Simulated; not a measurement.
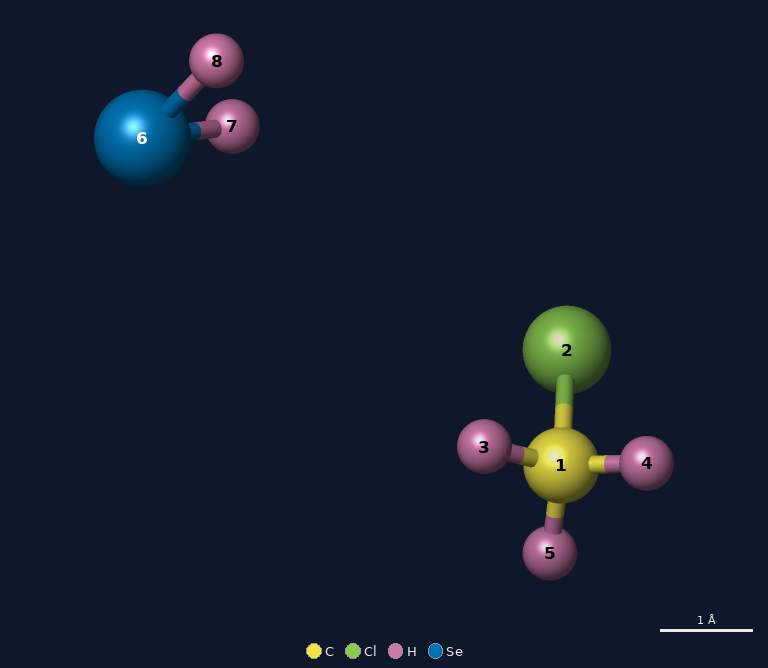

(Drawn from a calculation with the program.)

Geometry: a pair of rigid molecules at a changed separation.

Give the bond lengths.

```json
{"bond": "C1–Cl2", "length (Å)": "1.776", "order": "single"}
{"bond": "C1–H3", "length (Å)": "1.088", "order": "single"}
{"bond": "C1–H4", "length (Å)": "1.087", "order": "single"}
{"bond": "C1–H5", "length (Å)": "1.087", "order": "single"}
{"bond": "Se6–H7", "length (Å)": "1.470", "order": "single"}
{"bond": "Se6–H8", "length (Å)": "1.467", "order": "single"}
```

Run time: the PBE-D4/def2-TZVPPD run behind this (8 atoms in its input) took 1.8 s of wall time on 4 threads of Arm Neoverse V1. The host was shared with other jobs. The program was a development build.
